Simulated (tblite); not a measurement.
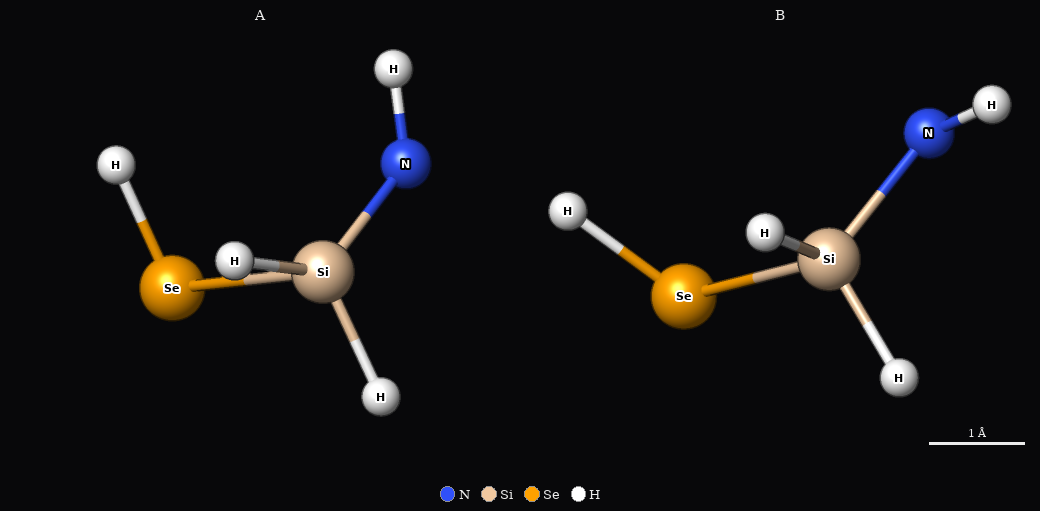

Two geometries of SiNH₄Se (multiplicity 2), drawn at one scale. One is the start of a relaxation, the other its converged end. A ball-and-stick model, seen at a tilt.

All numbers below come from GFN2-xTB geometry optimisation, gas phase in tblite 0.8.0. 

**Which geometry has the lower energy?**

Structure A is the relaxed one. An H atom moves most after the best rigid fit: 1.12 Å. Largest moves by element: H 1.12 Å, Si 0.37 Å, N 0.32 Å, Se 0.14 Å. Among the contacts that change: Se–Si 2.275 → 2.473 Å, N–Si 1.774 → 1.647 Å, H–Se 1.532 → 1.443 Å, H–N 1.057 → 1.008 Å. Bond angles that change, for instance: N–Si–H 112.8° → 131.0°, N–Si–Se 108.2° → 90.8°, Si–Se–H 108.8° → 94.1°. Groups turn about Se–Si by about 25°. Over 72 geometry steps the energy falls by 0.644 eV.

Timing: the GFN2-xTB geometry optimisation behind this (7 atoms in its input) took 0.28 s of wall time on one thread of Arm Neoverse V1, with a peak memory of 0.18 GiB. The host was shared, so the time is rough.
